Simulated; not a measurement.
**HgPd: one candidate structure**

Where does HgPd go from the start given, NaTl (B32) type (Fd-3m, No. 227)?

Method: DFT PBE, scalar-relativistic, plane waves, PAW.

1 further run of the same task is left out (it didn't finish).

## 1. Starting point

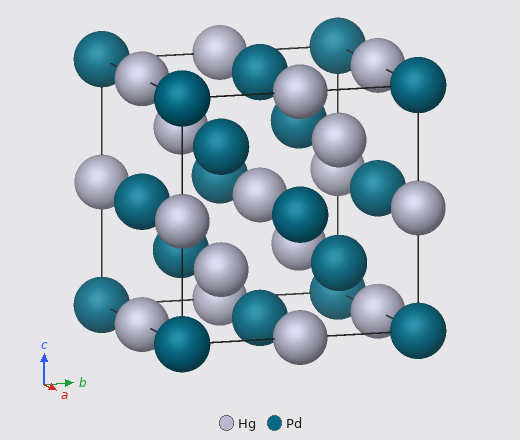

Start, viewed slightly off an axis; mercury light grey, palladium blue. Atoms on the faces are drawn again on the opposite ones. The cell drawn here is the conventional one.

Structure file:

```
CELL_PARAMETERS angstrom
0.00000 3.39527 3.39527
3.39527 0.00000 3.39527
3.39527 3.39527 0.00000
ATOMIC_POSITIONS crystal
Hg 0.50000 0.50000 0.50000
Hg 0.75000 0.75000 0.75000
Pd 0.00000 0.00000 0.00000
Pd 0.25000 0.25000 0.25000
```

## 2. Quick check of gap, pressure and forces

File input.yaml:

```yaml
crystal:
  lattice:
    - [0.0, 3.3952693462, 3.3952693462]
    - [3.3952693462, 0.0, 3.3952693462]
    - [3.3952693462, 3.3952693462, 0.0]
  atoms:
    - { symbol: Hg, position: [0.5, 0.5, 0.5] }
    - { symbol: Hg, position: [0.75, 0.75, 0.75] }
    - { symbol: Pd, position: [0.0, 0.0, 0.0] }
    - { symbol: Pd, position: [0.25, 0.25, 0.25] }
basis:
  ecutwfc: 420
kpoints:
  mp_grid: { grid: [6, 6, 6] }
hamiltonian:
  xc: pbe
scf:
  occupations: { method: gaussian, width: 0.1 }
  lower_state_search: "off"
output:
  forces: true
  stress: true
  eigenvalues: true
```

Started as:

```
$ dft run input.yaml --threads 1 --pin off --max-ram 2560MiB --backend cpu --events-out ev --progress --plain --runs-dir out
```

What it wrote (excerpt; [...] marks lines left out):

```text
[...]
SCF converged after 6 iterations
Free energy (F): -41572.644067 eV
[...]
E sigma→0 (E₀):  -41572.638650 eV
Entropy (-TS):   -0.010835 eV (-2.709 meV/atom)
Fermi energy:    16.327597 eV
[...]
--- Forces (eV/Å), atoms counted from 1 ---
  atom   1  Hg    -0.00000000     0.00000000    -0.00000000
  atom   2  Hg     0.00000000     0.00000000     0.00000000
  atom   3  Pd     0.00000000    -0.00000000     0.00000000
  atom   4  Pd     0.00000000     0.00000000     0.00000000
[...]
--- Stress (GPa, compression-positive) ---
       -6.769516       0.000000       0.000000
        0.000000      -6.769516      -0.000000
       -0.000000      -0.000000      -6.769516
  P = ⅓ Tr σ = -6.7695 GPa (-67.695 kbar)
--- Band table (eV; the first three rows and the last of 16) ---
[...]
```

Wall time 2.8 s (1 thread of Arm Neoverse V2, shared host); peak memory 0.36 GiB.

From the probe: pressure -6.8 GPa, largest force 0.00 eV/Å, gap on this mesh none (metal). With stress or forces this large, a rough relaxation on a coarse mesh goes ahead of the careful one.

## 3. Rough relaxation on the coarse mesh

input.yaml, as its differences from that of step 2:

```diff
@@ -13,3 +13,3 @@
 kpoints:
-  mp_grid: { grid: [6, 6, 6] }
+  mp_grid: { grid: [4, 4, 4] }
 hamiltonian:
@@ -23 +23,6 @@
   eigenvalues: true
+relax:
+  adjacent_minimum: "off"
+  f_tol: 0.04
+  max_steps: 70
+  cell: { stress_tol: 0.4 }
```

Started as:

```
$ dft run input.yaml --threads 1 --pin off --max-ram 2560MiB --backend cpu --events-out ev --progress --plain --runs-dir out
```

What it wrote:

```text
Warning: RAYON_NUM_THREADS=1 ignored (pool sized by the plan → 1); use --threads N
Engine: dft, aarch64-unknown-linux-gnu
Pseudopotentials: kind: paw
Pseudopotential: Hg, paw, valence charge 20, recommended cutoff 420 eV (normal), Hg.paw
Pseudopotential: Pd, paw, valence charge 18, recommended cutoff 420 eV (normal), Pd.paw
Functional definition: PBE
  parameter kappa = 0.804
  parameter beta = 0.06672455060314922
  exchange = pbe_x(kappa = kappa, mu = beta*pi^2/3)
  correlation = pbe_c(beta = beta)
Crystal: 4 atoms, lattice volume = 78.280 Å³
Basis set: ecut = 420 eV, 1471 PW (Γ), exchange–correlation on 72×72×72 points (8 copies of the dense FFT grid, shifted against one another)
Bands: 46, of which v1, the nominal top of the filled ones, is band 38 counted from 1 (37 counted from 0)
Symmetry: 48 space group operations
Space group: Fd-3m (ITA 227), of the structure as read, at distance tolerance 4.3e-5 Å
k-points: 8 of 64
Non-local potential: Hg, projectors of the file, l = 0: 3, l = 1: 2, l = 2: 2, l = 3: 1
Non-local potential: Pd, projectors of the file, l = 0: 2, l = 1: 2, l = 2: 2, l = 3: 1
PAW form: soft (Blöchl's): semilocal exchange-correlation on the pseudo side does not see the compensation charge
PAW one-centre angular grid: Hg, 590 points (default); XC on 64 Gauss nodes
PAW one-centre angular grid: Pd, 590 points (default); XC on 64 Gauss nodes
Initial density: superposition of atomic densities (neutral atoms: chi_scale 0, normalization atom), corrected by the library's trained network
Initial wavefunctions: pseudopotential atomic-orbital guess
Functional: x = pbe(κ = 0.804, μ = 0.2195149727645171), c = pbe(β = 0.06672455060314922)
SCF iter   1: F=—  HF=-41572.623432 eV  |F-HF|=—  |Δ(HF+E_count)|=         —  Δρ=5.90e-3  dr2=2.77e-2  ethr=1.77e-3  ⟨swp⟩=5.9  Hψ=1341  notcnv=0  defer=3
preconditioner: auto → Resta (q_TF=auto, 2.715 Å⁻¹)  ε∞=8.7  [insulator: Δε(μ)=0.583 eV  Ē_g=10.031 eV  σ=0.100 eV  W_gap=0.66  n_scr=26 (ndim 8)  ℏωp=27.8 eV  f_vac=0.000  D(μ)=4.68/eV (n_scr^D=58)  ε∞_Penn≈8.7]
SCF iter   2: F=—  HF=-41572.620631 eV  |F-HF|=—  |Δ(HF+E_count)|=   2.80e-3  Δρ=2.47e-3  dr2=4.88e-3  ethr=3.65e-5  ⟨swp⟩=1.5  Hψ=493  notcnv=0  defer=3
SCF iter   3: F=—  HF=-41572.619932 eV  |F-HF|=—  |Δ(HF+E_count)|=   6.99e-4  Δρ=4.61e-4  dr2=1.51e-4  ethr=6.42e-6  ⟨swp⟩=2.0  Hψ=410  notcnv=0  defer=3
SCF iter   4: F=—  HF=-41572.619921 eV  |F-HF|=—  |Δ(HF+E_count)|=   1.11e-5  Δρ=9.93e-5  dr2=4.85e-6  ethr=1.99e-7  ⟨swp⟩=2.6  Hψ=529  notcnv=0  defer=3
SCF iter   5: F=—  HF=-41572.619916 eV  |F-HF|=—  |Δ(HF+E_count)|=   4.76e-6  Δρ=1.72e-5  dr2=1.38e-7  ethr=6.38e-9  ⟨swp⟩=2.1  Hψ=502  notcnv=0  defer=3
SCF iter   6: F=-41572.619916 eV  HF=-41572.619916 eV  |F-HF|=1.01e-8  |Δ(HF+E_count)|=   2.91e-8  Δρ=5.19e-6  dr2=1.01e-8  ethr=1.32e-10  ⟨swp⟩=8.4  Hψ=1391  notcnv=0
SCF 1 converged in 6 iterations: F = -41572.619916 eV  dr2 = 1.01e-8
relax step   1: F+E_penalty+E_count = -41572.61991603 eV  Δ(F+E_penalty+E_count) = +0.000e0 eV  max|allowed force component| = 4.445e-18 eV/Å  Δτ_max = 0.0000 Å  P = -7.266 GPa  Ω = 78.280 Å³  (6 SCF iters, dr2 threshold 1.00e-7 eV, accepted)
Crystal: 4 atoms, lattice volume = 67.242 Å³
Basis set: ecut = 420 eV, 1363 PW (Γ), exchange–correlation on 72×72×72 points (8 copies of the dense FFT grid, shifted against one another)
Initial density: handed on by an earlier stage of this run
Initial wavefunctions: those handed on with the density
iter 1 solved again at ethr=2.19e-4 eV; its pass at ethr=3.10e-3 eV (dr2=1.67e-1 eV) is discarded
SCF iter   1: F=—  HF=-41572.658728 eV  |F-HF|=—  |Δ(HF+E_count)|=         —  Δρ=1.36e-2  dr2=1.71e-1  ethr=2.19e-4  ⟨swp⟩=1.5  Hψ=1562  notcnv=0
preconditioner: auto → Resta (q_TF=auto, 2.785 Å⁻¹)  ε∞=8.2  [insulator: Δε(μ)=0.938 eV  Ē_g=11.208 eV  σ=0.100 eV  W_gap=0.63  n_scr=26 (ndim 8)  ℏωp=30.0 eV  f_vac=0.000  D(μ)=4.13/eV (n_scr^D=50)  ε∞_Penn≈8.2]
SCF iter   2: F=—  HF=-41572.631781 eV  |F-HF|=—  |Δ(HF+E_count)|=   2.69e-2  Δρ=6.62e-3  dr2=3.96e-2  ethr=2.19e-4  ⟨swp⟩=1.1  Hψ=369  notcnv=0
SCF iter   3: F=—  HF=-41572.624684 eV  |F-HF|=—  |Δ(HF+E_count)|=   7.10e-3  Δρ=1.32e-3  dr2=1.39e-3  ethr=5.21e-5  ⟨swp⟩=2.0  Hψ=405  notcnv=0
SCF iter   4: F=—  HF=-41572.624657 eV  |F-HF|=—  |Δ(HF+E_count)|=   2.64e-5  Δρ=2.35e-4  dr2=1.77e-5  ethr=1.83e-6  ⟨swp⟩=2.2  Hψ=484  notcnv=0
SCF iter   5: F=—  HF=-41572.624685 eV  |F-HF|=—  |Δ(HF+E_count)|=   2.77e-5  Δρ=3.07e-5  dr2=4.36e-7  ethr=2.33e-8  ⟨swp⟩=2.0  Hψ=593  notcnv=0
SCF iter   6: F=-41572.624685 eV  HF=-41572.624685 eV  |F-HF|=2.26e-10  |Δ(HF+E_count)|=   1.81e-7  Δρ=7.47e-6  dr2=2.23e-8  ethr=5.26e-10  ⟨swp⟩=5.2  Hψ=1317  notcnv=0
SCF 2 converged in 6 iterations: F = -41572.624685 eV  dr2 = 2.23e-8
relax step   2: F+E_penalty+E_count = -41572.62468501 eV  Δ(F+E_penalty+E_count) = -4.769e-3 eV  max|allowed force component| = 1.677e-17 eV/Å  Δτ_max = 0.0000 Å  P = +10.255 GPa  Ω = 67.242 Å³  energy of the carried Pulay correction = +3.986e-3 eV  (6 SCF iters, dr2 threshold 4.00e-7 eV, accepted)
Crystal: 4 atoms, lattice volume = 73.292 Å³
Basis set: ecut = 420 eV, 1459 PW (Γ), exchange–correlation on 72×72×72 points (8 copies of the dense FFT grid, shifted against one another)
iter 1 solved again at ethr=7.96e-5 eV; its pass at ethr=3.10e-3 eV (dr2=6.05e-2 eV) is discarded
SCF iter   1: F=—  HF=-41572.777683 eV  |F-HF|=—  |Δ(HF+E_count)|=         —  Δρ=7.65e-3  dr2=6.24e-2  ethr=7.96e-5  ⟨swp⟩=1.4  Hψ=1548  notcnv=0
preconditioner: auto → Resta (q_TF=auto, 2.745 Å⁻¹)  ε∞=8.4  [insulator: Δε(μ)=0.739 eV  Ē_g=10.571 eV  σ=0.100 eV  W_gap=0.69  n_scr=26 (ndim 8)  ℏωp=28.8 eV  f_vac=0.000  D(μ)=4.99/eV (n_scr^D=58)  ε∞_Penn≈8.4]
SCF iter   2: F=—  HF=-41572.768570 eV  |F-HF|=—  |Δ(HF+E_count)|=   9.11e-3  Δρ=3.80e-3  dr2=1.53e-2  ethr=7.96e-5  ⟨swp⟩=1.0  Hψ=368  notcnv=0
SCF iter   3: F=—  HF=-41572.765981 eV  |F-HF|=—  |Δ(HF+E_count)|=   2.59e-3  Δρ=7.66e-4  dr2=6.05e-4  ethr=2.01e-5  ⟨swp⟩=1.9  Hψ=401  notcnv=0
SCF iter   4: F=—  HF=-41572.765991 eV  |F-HF|=—  |Δ(HF+E_count)|=   1.02e-5  Δρ=1.59e-4  dr2=8.34e-6  ethr=7.96e-7  ⟨swp⟩=2.0  Hψ=436  notcnv=0
SCF iter   5: F=—  HF=-41572.766023 eV  |F-HF|=—  |Δ(HF+E_count)|=   3.15e-5  Δρ=2.67e-5  dr2=4.02e-7  ethr=1.10e-8  ⟨swp⟩=2.5  Hψ=605  notcnv=0
SCF iter   6: F=-41572.766023 eV  HF=-41572.766023 eV  |F-HF|=6.43e-9  |Δ(HF+E_count)|=   1.09e-7  Δρ=6.23e-6  dr2=1.51e-8  ethr=5.26e-10  ⟨swp⟩=4.8  Hψ=1263  notcnv=0
SCF 3 converged in 6 iterations: F = -41572.766023 eV  dr2 = 1.51e-8
relax step   3: F+E_penalty+E_count = -41572.76602265 eV  Δ(F+E_penalty+E_count) = -1.413e-1 eV  max|allowed force component| = 3.036e-17 eV/Å  Δτ_max = 0.0000 Å  P = -1.543 GPa  Ω = 73.292 Å³  energy of the carried Pulay correction = +1.729e-3 eV  (6 SCF iters, dr2 threshold 4.00e-7 eV, accepted)
Crystal: 4 atoms, lattice volume = 72.294 Å³
Basis set: ecut = 420 eV, 1411 PW (Γ), exchange–correlation on 72×72×72 points (8 copies of the dense FFT grid, shifted against one another)
iter 1 solved again at ethr=2.44e-6 eV; its pass at ethr=3.10e-3 eV (dr2=1.85e-3 eV) is discarded
SCF iter   1: F=—  HF=-41572.771670 eV  |F-HF|=—  |Δ(HF+E_count)|=         —  Δρ=1.28e-3  dr2=1.69e-3  ethr=2.44e-6  ⟨swp⟩=1.5  Hψ=1518  notcnv=0
preconditioner: auto → Resta (q_TF=auto, 2.751 Å⁻¹)  ε∞=8.4  [insulator: Δε(μ)=0.864 eV  Ē_g=10.647 eV  σ=0.100 eV  W_gap=0.65  n_scr=26 (ndim 8)  ℏωp=29.0 eV  f_vac=0.000  D(μ)=4.58/eV (n_scr^D=58)  ε∞_Penn≈8.4]
SCF iter   2: F=—  HF=-41572.771424 eV  |F-HF|=—  |Δ(HF+E_count)|=   2.45e-4  Δρ=6.14e-4  dr2=3.89e-4  ethr=2.23e-6  ⟨swp⟩=1.0  Hψ=368  notcnv=0
SCF iter   3: F=—  HF=-41572.771348 eV  |F-HF|=—  |Δ(HF+E_count)|=   7.68e-5  Δρ=1.33e-4  dr2=1.77e-5  ethr=5.12e-7  ⟨swp⟩=1.8  Hψ=377  notcnv=0
iter 4 did not close the SCF: its close was put off for the readings that it lacked (scf_convergence_deferred on its scf_iter line)
SCF iter   4: F=-41572.771347 eV  HF=-41572.771347 eV  |F-HF|=1.15e-7  |Δ(HF+E_count)|=   3.80e-7  Δρ=2.69e-5  dr2=2.34e-7  ethr=2.34e-8  ⟨swp⟩=2.0  Hψ=439  notcnv=0
iter 5 did not close the SCF: its close was put off for the readings that it lacked (scf_convergence_deferred on its scf_iter line)
SCF iter   5: F=-41572.771347 eV  HF=-41572.771347 eV  |F-HF|=2.53e-9  |Δ(HF+E_count)|=   1.69e-7  Δρ=4.26e-6  dr2=1.01e-8  ethr=3.08e-10  ⟨swp⟩=2.0  Hψ=542  notcnv=0
SCF iter   6: F=-41572.771347 eV  HF=-41572.771347 eV  |F-HF|=1.96e-10  |Δ(HF+E_count)|=   2.12e-9  Δρ=1.05e-6  dr2=4.06e-10  ethr=1.32e-11  ⟨swp⟩=1.0  Hψ=964  notcnv=0
SCF 4 converged in 6 iterations: F = -41572.771347 eV  dr2 = 4.06e-10
relax step   4: F+E_penalty+E_count = -41572.77134742 eV  Δ(F+E_penalty+E_count) = -5.325e-3 eV  max|allowed force component| = 2.458e-17 eV/Å  Δτ_max = 0.0000 Å  P = -0.028 GPa  Ω = 72.294 Å³  energy of the carried Pulay correction = +2.089e-3 eV  (6 SCF iters, dr2 threshold 4.00e-7 eV, accepted)
Basis set: ecut = 420 eV, 1411 PW (Γ), exchange–correlation on 64×64×64 points (8 copies of the dense FFT grid, shifted against one another)
Initial wavefunctions: pseudopotential atomic-orbital guess (no wavefunctions were taken with the density)
iter 1 solved again at ethr=1.59e-8 eV; its pass at ethr=3.10e-3 eV (dr2=1.21e-5 eV) is discarded
SCF iter   1: F=—  HF=-41572.768702 eV  |F-HF|=—  |Δ(HF+E_count)|=         —  Δρ=2.40e-4  dr2=7.14e-6  ethr=1.59e-8  ⟨swp⟩=3.2  Hψ=2191  notcnv=0
preconditioner: auto → Resta (q_TF=auto, 2.751 Å⁻¹)  ε∞=8.4  [insulator: Δε(μ)=0.854 eV  Ē_g=10.651 eV  σ=0.100 eV  W_gap=0.66  n_scr=26 (ndim 8)  ℏωp=29.0 eV  f_vac=0.000  D(μ)=4.63/eV (n_scr^D=58)  ε∞_Penn≈8.4]
SCF iter   2: F=—  HF=-41572.768723 eV  |F-HF|=—  |Δ(HF+E_count)|=   2.17e-5  Δρ=1.22e-4  dr2=1.72e-6  ethr=9.40e-9  ⟨swp⟩=3.0  Hψ=702  notcnv=0
SCF iter   3: F=—  HF=-41572.768716 eV  |F-HF|=—  |Δ(HF+E_count)|=   7.00e-6  Δρ=1.83e-5  dr2=4.61e-8  ethr=2.27e-9  ⟨swp⟩=3.0  Hψ=710  notcnv=0
iter 4 did not close the SCF: its close was put off for the readings that it lacked (scf_convergence_deferred on its scf_iter line)
SCF iter   4: F=-41572.768716 eV  HF=-41572.768716 eV  |F-HF|=3.86e-10  |Δ(HF+E_count)|=   4.35e-8  Δρ=1.53e-6  dr2=6.04e-10  ethr=6.06e-11  ⟨swp⟩=2.0  Hψ=517  notcnv=0
iter 5 did not close the SCF: its close was put off for the readings that it lacked (scf_convergence_deferred on its scf_iter line)
SCF iter   5: F=-41572.768716 eV  HF=-41572.768716 eV  |F-HF|=6.55e-11  |Δ(HF+E_count)|=  6.40e-10  Δρ=3.89e-7  dr2=1.17e-10  ethr=1.00e-12  ⟨swp⟩=2.9  Hψ=634  notcnv=0
SCF iter   6: F=-41572.768716 eV  HF=-41572.768716 eV  |F-HF|=1.46e-11  |Δ(HF+E_count)|=  7.28e-12  Δρ=4.32e-8  dr2=1.76e-12  ethr=1.00e-12  ⟨swp⟩=2.1  Hψ=876  notcnv=0
SCF 5 converged in 6 iterations: F = -41572.768716 eV  dr2 = 1.76e-12
relax step   5: F+E_penalty+E_count = -41572.76871632 eV  Δ(F+E_penalty+E_count) = +2.631e-3 eV  max|allowed force component| = 2.429e-17 eV/Å  Δτ_max = 0.0000 Å  P = -0.004 GPa  Ω = 72.294 Å³  stress off target by 4.26e-3 GPa  SCF on the basis re-selected at this cell (its energy is not comparable with the rows above)  (6 SCF iters)
basis re-selected at this cell: Δ(F+E_penalty+E_count) = +2.631e-3 eV, ΔP = +0.024 GPa vs the last step (what re-selecting the basis moved, of the pressure what is left beyond the Pulay correction that the steps carried, after the strain that the cell walked since its last selection, with what the two solves' SCF thresholds leave and, on support functions, any second-order correction that the steps lacked; it is no measure of the basis error at this ecutwfc). The dense FFT grid was sized anew with the basis: this SCF ran on 32×32×32 points, the steps before it on 36×36×36, so part of this shift can come from that change (see relax.cell in the input reference). This SCF's stress stands 4.26e-3 GPa from its target on what of the cell is left free (relax.cell.stress_tol is 4.00e-1 GPa) and its largest allowed force component is 2.43e-17 eV/Å (relax.f_tol is 4.00e-2 eV/Å): within both
SCF converged after 6 iterations
Free energy (F): -41572.768716 eV
Harris-Foulkes:  -41572.768716 eV  (|F-HF|=1.46e-11)
Internal energy: -41572.745554 eV  (E = F + TS)
E sigma→0 (E₀):  -41572.757135 eV
Entropy (-TS):   -0.023162 eV (-5.790 meV/atom)
Fermi energy:    18.303181 eV
--- Per-component energies (eV) ---
  E_band       = -987.290603
  E_kinetic    = 2235.287238
  E_local      = -8210.415634  (includes V_loc(G=0)·N_el)
  E_nonlocal   = 580.117783
  E_hartree    = 3447.983400
  E_xc         = -778.357651
  E_vxc        = -948.206893  (∫ρ·V_xc dr)
  E_paw        = -27389.096854  (= ΣΔE_a)
  E_vpaw       = -1540.042231  (= ΣTr[D̂ρ^β])
  E_aug_tail   = 0.002352  (compensation charges beyond the density's cutoff)
  E_ewald      = -11458.266188
  E_smearing   = -0.023162  (= −TS)
  E_closure    = -0.000000  (closes the sum)
  Σ components = -41572.768716   (vs F -41572.768716, Δ=0.00e0)
--- Forces (eV/Å), atoms counted from 1 ---
  atom   1  Hg     0.00000000     0.00000000     0.00000000
  atom   2  Hg    -0.00000000    -0.00000000     0.00000000
  atom   3  Pd    -0.00000000    -0.00000000    -0.00000000
  atom   4  Pd     0.00000000     0.00000000     0.00000000
  max |Σ_I F_I| component: 2.31e-18 eV/Å
--- Stress (GPa, compression-positive) ---
       -0.004256       0.000000       0.000000
        0.000000      -0.004256       0.000000
        0.000000       0.000000      -0.004256
  P = ⅓ Tr σ = -0.0043 GPa (-0.043 kbar)
--- Band table (eV; the first three rows and the last of 8) ---
  k-point 0: bands = ["-97.0771", "-97.0714", "-65.7440", "-65.7228", "-45.5425", "-45.5425", "-45.5425", "-45.4945", "-45.4945", "-45.4945", "-31.5270", "-31.5270", "-31.5270", "-31.4502", "-31.4502", "-31.4502", "8.9531", "10.0547", "10.0547", "10.2843", "10.2843", "10.2843", "11.1373", "11.1373", "11.1373", "11.8412", "11.8412", "15.0177", "15.0177", "15.0177", "15.7702", "15.7702", "16.4636", "16.4636", "16.4636", "16.9953", "16.9953", "20.3801", "21.9533", "23.3276", "23.3276", "23.3276", "24.2748", "24.2748", "24.2748", "25.1257"]
  k-point 1: bands = ["-97.0765", "-97.0720", "-65.7418", "-65.7251", "-45.5443", "-45.5443", "-45.5402", "-45.4968", "-45.4927", "-45.4927", "-31.5304", "-31.5304", "-31.5242", "-31.4533", "-31.4467", "-31.4467", "9.5817", "10.1234", "10.1234", "10.1747", "10.3453", "10.3453", "11.1922", "11.1922", "11.2812", "11.7999", "11.7999", "14.7806", "14.8738", "14.8738", "15.3963", "15.7417", "15.7417", "16.3731", "16.3731", "16.9722", "16.9722", "19.1495", "20.6868", "22.6395", "22.6395", "23.6346", "23.7845", "23.7845", "24.5862", "26.9628"]
  k-point 2: bands = ["-97.0757", "-97.0729", "-65.7388", "-65.7281", "-45.5460", "-45.5460", "-45.5376", "-45.4995", "-45.4910", "-45.4910", "-31.5335", "-31.5335", "-31.5214", "-31.4565", "-31.4436", "-31.4436", "10.1551", "10.1551", "10.1687", "10.2124", "10.4301", "10.4301", "11.4006", "11.4006", "11.6196", "11.6196", "12.4240", "12.5868", "14.9046", "14.9046", "15.3164", "15.3164", "15.6397", "16.5977", "16.5977", "16.8504", "16.8504", "17.2665", "20.4261", "22.5400", "22.5400", "23.1443", "23.1443", "23.6601", "28.9295", "29.3918"]
  k-point 7: bands = ["-97.0743", "-97.0743", "-65.7335", "-65.7335", "-45.5495", "-45.5495", "-45.5186", "-45.5186", "-45.4874", "-45.4874", "-31.5402", "-31.5402", "-31.4887", "-31.4887", "-31.4372", "-31.4372", "9.9613", "9.9613", "10.2018", "10.2018", "10.7352", "10.7352", "11.0567", "11.0567", "11.8979", "11.8979", "13.0058", "13.0058", "15.2524", "15.2524", "15.6458", "15.6458", "15.8049", "15.8049", "16.8549", "16.8549", "17.0986", "17.0986", "17.2942", "17.2942", "24.0978", "24.0978", "25.4202", "25.4202", "30.5194", "30.5194"]
--- Relaxed structure (4 steps of the walk, 4 accepted, 1 SCFs on fresh bases) ---
  F+E_penalty+E_count = -41572.76871632 eV   max|allowed force component| = 2.429e-17 eV/Å   (the final SCF, on the basis selected at the relaxed cell)
  cell:  # Å, volume = 72.2939 Å³
    - [-8.399401896579007e-34, 3.306414671438109, 3.306414671438109]
    - [3.306414671438109, 1.4728805393615658e-34, 3.306414671438109]
    - [3.306414671438109, 3.306414671438109, 3.7578368742604966e-34]
  atoms:
    - { symbol: Hg, position: [0.5, 0.5, 0.5] }
    - { symbol: Hg, position: [0.75, 0.75, 0.75] }
    - { symbol: Pd, position: [-1.0120295786779356e-33, 5.792050019565853e-34, 8.38745335945163e-34] }
    - { symbol: Pd, position: [0.25, 0.25, 0.25] }
```

Run time: 9 s. Hardware: 1 thread of Arm Neoverse V2, shared host; peak memory 0.34 GiB.

The steps of the relaxation:

```
step  energy from step 1 (eV/cell)  largest force component (eV/Å)  pressure (GPa)  volume (Å³)
   1                        0.0000                          0.0000           -7.27        78.28
   2                       -0.0048                          0.0000           10.26        67.24
   3                       -0.1461                          0.0000           -1.54        73.29
   4                       -0.1514                          0.0000           -0.03        72.29
   5                       -0.1488                          0.0000            0.00        72.29
```

Step 1 is the start. Step 5 repeats the geometry before it on a plane-wave basis chosen anew for that cell, so its energy need not be comparable with the rows above.

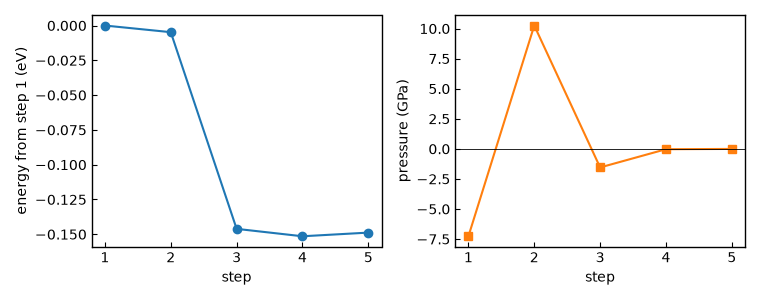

Energy and pressure along the relaxation.

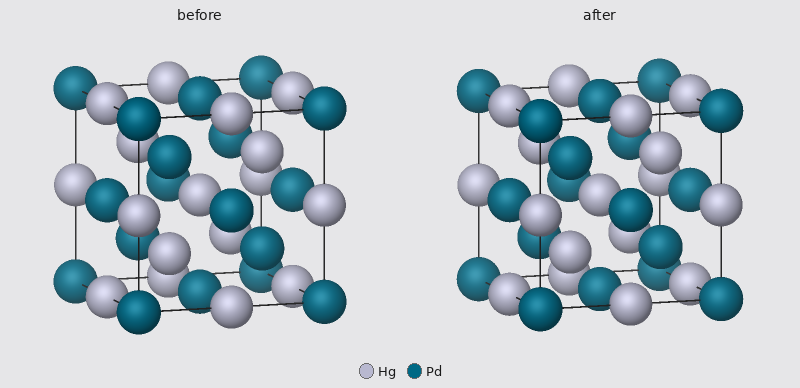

The structure before (left) and after (right) the relaxation, drawn at the same scale.

Lengths and angles in the start's conventional setting:

|  | before | after | change |
| --- | --- | --- | --- |
| a (Å) | 6.791 | 6.613 | -2.6 % |
| b (Å) | 6.791 | 6.613 | -2.6 % |
| c (Å) | 6.791 | 6.613 | -2.6 % |
| volume (Å³/atom) | 19.57 | 18.07 | -7.6 % |
| shortest distance (Å) | 2.940 | 2.863 | -2.6 % |
| space group (0.01 Å) | Fd-3m | Fd-3m | same |

The run keeps the 48 symmetry operations of the start, so it could not have lowered the symmetry.

[end of part 1 of 2]
